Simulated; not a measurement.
# C2H2FI (SMILES F/C=C\I) at RPA@PBE/def2-SVP (core potential)

Aim: the energy change on altering one bond length of C2H2FI at RPA@PBE/def2-SVP (core potential), from 2 runs. 

Program for the calculation: unnamed code.

76 further runs of the same task are left out: 1 that didn't finish, 75 set aside as unsound or not needed. Runs told in other sessions of the task aren't counted.

## Step 1: The system as given

The species is C2H2FI (6 atoms), meant as a singlet with charge 0. As SMILES, `F/C=C\I`. Geometry: relaxed at PBE0-D4/def2-TZVP.

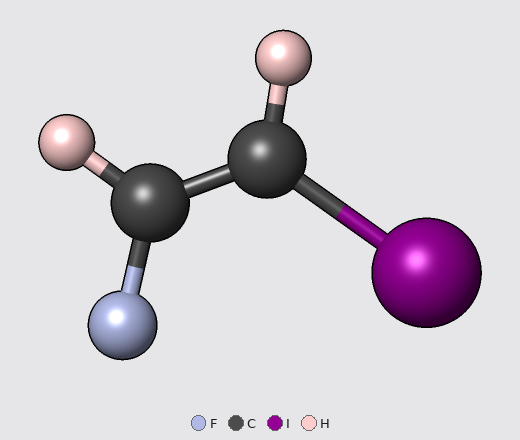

Viewed from a chosen angle; fluorine light blue, carbon dark grey, iodine purple, hydrogen pink.

## Step 2: A single-point energy at RPA@PBE/def2-SVP (core potential)

in.yaml

```yaml
crystal:
  periodic: [false, false, false]
  atoms:
    - {symbol: F, position_ang: [0.570800, -0.814500, -1.406100]}
    - {symbol: C, position_ang: [0.653000, -0.030300, -0.338500]}
    - {symbol: C, position_ang: [-0.359500, 0.204900, 0.473800]}
    - {symbol: I, position_ang: [-2.240600, -0.602600, 0.226400]}
    - {symbol: H, position_ang: [1.640500, 0.397900, -0.202700]}
    - {symbol: H, position_ang: [-0.229200, 0.853400, 1.327300]}
basis:
  gaussian: {orbitals: def2-SVP}
hamiltonian: {xc: pbe}
correlation: {method: rpa, frozen_orbitals: {C: 1, F: 1, H: 0, I: 4}}
accuracy: high
```

Started as:

```
dft run in.yaml --threads 1 --pin off --max-ram 2610MiB --events-out events.jsonl --progress --plain --runs-dir runs
```

What it wrote:

```text
Warning: RAYON_NUM_THREADS=1 ignored (pool sized by the plan → 1); use --threads N
Functional definition: PBE
  name "PBE"
  parameter kappa = 0.804
  parameter beta = 0.06672455060314922
  exchange = pbe_x(kappa = kappa, mu = beta*pi^2/3)
  correlation = pbe_c(beta = beta)
1846 factors; integrals over basis functions are off by at most 3.6e-9 eV
mean field evaluation 1: about -12907.4587 eV, gradient 4.9e1 eV
mean field evaluation 2: about -12907.4427 eV, gradient 4.9e1 eV
mean field evaluation 4: about -12913.3114 eV, gradient 1.7e1 eV
mean field evaluation 8: about -12913.9131 eV, gradient 1.3e-1 eV
mean field evaluation 16: about -12913.9109 eV, gradient 1.5e-5 eV
mean field -12913.91088942 eV, -474.5774718230 hartree, gradient 1.6e-8 eV, S^2 0.000000; 0 other end points of the search recorded, 0 dependent functions left out
7 core orbitals not correlated: weight in the atoms' cores, before any rotation towards them, 1.000 or more for the frozen orbitals, at most 0.000 for the correlated occupied ones
reference -12864.80268860 eV, -472.7727787296 hartree; 17, 17 occupied and 54, 54 virtual orbitals, 1846 factors
Total energy: -12888.43079062 eV, -473.6410954631 hartree
```

Wall time 9.3 s (1 thread of Arm Neoverse V2, shared host); peak memory 0.35 GiB.

## Step 3: The distorted shape, same level

in.yaml

```yaml
basis:
  gaussian: {orbitals: def2-SVP}
crystal:
  periodic: [false, false, false]
  atoms:
    - {symbol: F, position_ang: [0.531705, -1.009077, -1.662186]}
    - {symbol: C, position_ang: [0.613905, -0.224877, -0.594586]}
    - {symbol: C, position_ang: [-0.398595, 0.010323, 0.217714]}
    - {symbol: I, position_ang: [-2.279695, -0.797177, -0.029686]}
    - {symbol: H, position_ang: [1.601405, 0.203323, -0.458786]}
    - {symbol: H, position_ang: [-0.229200, 0.853400, 1.327300]}
correlation: {method: rpa, frozen_orbitals: {C: 1, F: 1, H: 0, I: 4}}
hamiltonian: {xc: pbe}
accuracy: high
```

Started as:

```
dft run in.yaml --threads 1 --pin off --max-ram 2610MiB --events-out events.jsonl --progress --plain --runs-dir runs
```

What it wrote:

```text
Warning: RAYON_NUM_THREADS=1 ignored (pool sized by the plan → 1); use --threads N
[... 6 set-up lines as earlier in the session ...]
1846 factors; integrals over basis functions are off by at most 3.6e-9 eV
mean field evaluation 1: about -12907.1006 eV, gradient 4.7e1 eV
mean field evaluation 2: about -12907.0857 eV, gradient 4.7e1 eV
mean field evaluation 4: about -12912.6035 eV, gradient 1.3e1 eV
mean field evaluation 8: about -12912.9912 eV, gradient 1.4e-1 eV
mean field evaluation 16: about -12912.9892 eV, gradient 2.0e-5 eV
mean field -12912.98916377 eV, -474.5435990300 hartree, gradient 1.7e-8 eV, S^2 0.000000; 0 other end points of the search recorded, 0 dependent functions left out
7 core orbitals not correlated: weight in the atoms' cores, before any rotation towards them, 1.000 or more for the frozen orbitals, at most 0.000 for the correlated occupied ones
reference -12863.55622676 eV, -472.7269721018 hartree; 17, 17 occupied and 54, 54 virtual orbitals, 1846 factors
Total energy: -12887.45860593 eV, -473.6053683346 hartree
```

Wall time 9 s (1 thread of Arm Neoverse V2, shared host); peak memory 0.37 GiB.

## Step 4: Results

At RPA@PBE/def2-SVP (core potential), 7 core orbitals frozen:

```
                                                         quantity          value
                                        first shape: total energy  -473.64110 Eh
                    first shape: RPA correlation energy (valence)     -868.3 mEh
                                    distorted shape: total energy  -473.60537 Eh
                distorted shape: RPA correlation energy (valence)     -878.4 mEh
energy change with the C3–H6 bond stretched from 1.080 to 1.404 Å       0.972 eV
```

With the C3–H6 bond stretched from 1.080 to 1.404 Å the energy rises by 0.97 eV (22.4 kcal/mol). The first shape isn't relaxed at this level, so the change isn't measured from a minimum.
